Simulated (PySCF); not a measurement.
**CH4Be (BeMeH): levels of theory compared**

Aim: a comparison of 6 runs (M06-2X/STO-3G, PBE/STO-3G, PBE0/STO-3G, SVWN5/STO-3G, UPBE0/STO-3G, r2SCAN/STO-3G) of CH4Be (BeMeH). 

The calculation is run with PySCF 2.14.0.

1 further run of the same task is left out (set aside as unsound or not needed).

### 1 The structure to begin with

CH4Be: 6 atoms, total charge 0, spin state singlet. SMILES: `[H][Be][CH3]`. The Be1–C2 distance was set to 2.071 Å, away from the relaxed value.

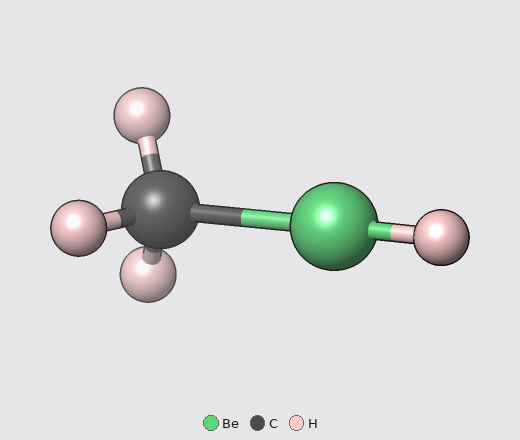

The structure, seen from a chosen angle (beryllium green, carbon dark grey, hydrogen pink).

### 2 The energy at M06-2X/STO-3G (run 1)

Input file run.py:

```python
from pyscf import gto, dft

system = gto.Mole()
system.atom = '''
Be      -0.010086       0.007074      -1.506905
C        0.001650       0.000210       0.563950
H       -0.430450       0.891450       1.022720
H        0.998090      -0.072360       1.005040
H       -0.550560      -0.828180       1.012550
H       -0.012556       0.004084      -2.787675
'''
system.charge = 0
system.basis = 'sto-3g'
system.max_memory = 1860
system.verbose = 3
system.build()

ks = dft.RKS(system)
ks.xc = 'm06-2x'
ks.grids.level = 5
ks.conv_tol = 1e-10
ks.kernel()
if not ks.converged:
    ks = ks.newton().run(ks.mo_coeff, ks.mo_occ)

e_final = ks.e_tot
print(f'total energy: {e_final:.8f} hartree')
```

The run is started by

```bash
$ OMP_NUM_THREADS=1 python run.py
```

What it wrote:

```text
converged SCF energy = -54.5213664439087
total energy: -54.52136644 hartree
```

Wall time 2.6 s (1 thread of Arm Neoverse V1, shared host); peak memory 0.18 GiB.

### 3 The energy at PBE/STO-3G (run 2)

Input file input.py:

```python
from pyscf import gto, dft

system = gto.M(
    atom='''
Be      -0.010086       0.007074      -1.506905
C        0.001650       0.000210       0.563950
H       -0.430450       0.891450       1.022720
H        0.998090      -0.072360       1.005040
H       -0.550560      -0.828180       1.012550
H       -0.012556       0.004084      -2.787675
''',
    max_memory=1860,
    basis='sto-3g',
    verbose=4,
)

mf = dft.RKS(system, xc='pbe')
mf.grids.level = 5
mf.conv_tol = 1e-10
mf.kernel()
if not mf.converged:
    mf = mf.newton().run(mf.mo_coeff, mf.mo_occ)

etot = mf.e_tot
print(f'total energy: {etot:.8f} hartree')
```

The run is started by

```bash
$ OMP_NUM_THREADS=1 python input.py
```

What it wrote:

```text
PySCF version 2.14.0

[... 71 lines left out ...]
converged SCF energy = -54.425565271774
total energy: -54.42556527 hartree
```

Run time: 2 s. Hardware: 1 thread of Arm Neoverse V1, shared host; peak memory 0.17 GiB.

Runs 3 to 5 aren't shown in full; the table further down has their settings and results.

### 4 The energy at r2SCAN/STO-3G (run 6)

Input file input.py:

```python
from pyscf import gto, dft

mol = gto.M(
    atom='''
Be    -0.019060     0.013368    -2.847638
C      0.003118     0.000397     1.065711
H     -0.813433     1.684596     1.932661
H      1.886117    -0.136741     1.899250
H     -1.040408    -1.565033     1.913442
H     -0.023727     0.007718    -5.267942
''',
    spin=0,
    max_memory=1860,
    unit='bohr',
    verbose=3,
    basis='sto-3g',
)

ks = dft.RKS(mol, xc='r2scan')
ks.grids.level = 5
ks.conv_tol = 1e-10
ks.kernel()
if not ks.converged:
    ks = ks.newton().run(ks.mo_coeff, ks.mo_occ)

e_final = ks.e_tot
print('E = %.10f Eh' % e_final)
```

The run is started by

```bash
$ OMP_NUM_THREADS=1 python input.py
```

What it wrote:

```text
converged SCF energy = -54.4856565227374
E = -54.4856565227 Eh
```

It took 2.9 s on 1 thread of Arm Neoverse V1, shared host; peak memory 0.18 GiB.

### 5 All runs side by side

```csv
run,level,follow instability,energy (Eh),dipole moment (D),HOMO energy (eV),LUMO energy (eV),wall time
1,M06-2X/STO-3G,–,-54.521366,0.12,-7.59,2.61,2.6 s
2,PBE/STO-3G,–,-54.425565,0.31,-5.11,0.62,2 s
3,PBE0/STO-3G,–,-54.447871,0.22,-6.41,1.73,2 s
4,SVWN5/STO-3G,–,-53.897106,0.38,-5.01,0.50,1.7 s
5,UPBE0/STO-3G,yes,-54.447871,0.22,-6.41,1.73,7.5 s
6,r2SCAN/STO-3G,–,-54.485657,0.21,-5.37,1.17,2.9 s
```

### 6 Outcome

```
            quantity         value
 run 6: total energy  -54.48566 Eh
run 6: dipole moment        0.21 D
  run 6: HOMO energy      -5.37 eV
  run 6: LUMO energy       1.17 eV
run 6: HOMO–LUMO gap       6.55 eV
```

**Reading.** The dipole moment (its size) runs from 0.12 D (M06-2X/STO-3G) to 0.38 D (SVWN5/STO-3G). The HOMO–LUMO gap runs from 5.51 eV (SVWN5/STO-3G) to 10.20 eV (M06-2X/STO-3G). Totals of different functionals can't be ranked against each other. In runs 1, 2, 3, 4, 5, 6 the basis is minimal, so the values are rough. All runs together took 19 s, the longest 7.5 s.
